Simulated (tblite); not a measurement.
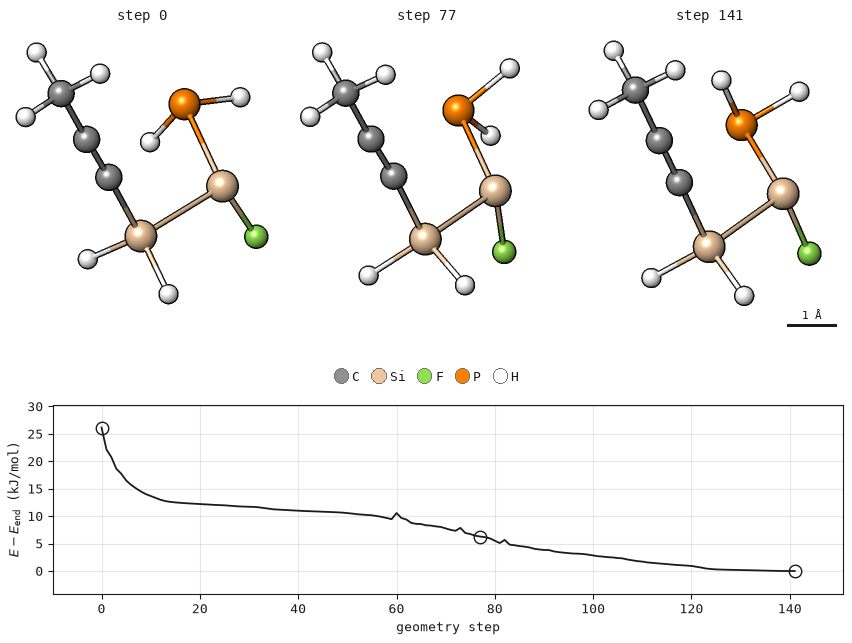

Frames of a relaxation of C3H7FPSi2 (multiplicity 2), marked on the history of the run. Style: ball-and-stick. Shown from a free direction.

All numbers below come from tblite, GFN2-xTB geometry optimisation, gas phase. 

### What happens along the run?

The largest move after the best rigid fit is that of an H atom, 2.26 Å. Largest moves by element: H 2.26 Å, P 0.65 Å, F 0.47 Å, C 0.30 Å, Si 0.26 Å. Among the contacts that change: F–Si 1.603 → 1.645 Å, H–P 1.418 → 1.385 Å, H–Si 1.500 → 1.469 Å, P–Si 2.231 → 2.253 Å. Bond angles that change, for instance: Si–Si–F 111.0° → 102.4°, Si–Si–H 111.0° → 119.0°, F–Si–P 106.8° → 101.1°. Among other motions, groups turn about P–Si by about 135°. Over 141 geometry steps the energy falls by 26.2 kJ/mol. From step 0 to 77: an H atom moves most (1.27 Å), energy −19.9 kJ/mol. From step 77 to 141: an H atom moves most (1.59 Å), energy −6.29 kJ/mol.

```csv
step,"E − E(0), kJ/mol"
0,0.00
1,-4.01
2,-5.40
3,-7.50
4,-8.41
5,-9.64
6,-10.44
7,-11.08
8,-11.65
9,-12.13
10,-12.48
17,-13.79
24,-14.13
31,-14.47
38,-15.04
44,-15.31
51,-15.68
58,-16.48
65,-17.60
72,-18.82
79,-20.19
86,-21.70
93,-22.72
100,-23.31
107,-24.06
113,-24.76
120,-25.23
127,-25.92
134,-26.06
141,-26.16
```

Time and hardware: the GFN2-xTB geometry optimisation behind this (14 atoms in its input) took 1.1 s of wall time on one thread of Arm Neoverse V2, with a peak memory of 0.18 GiB. The host was shared with other jobs.
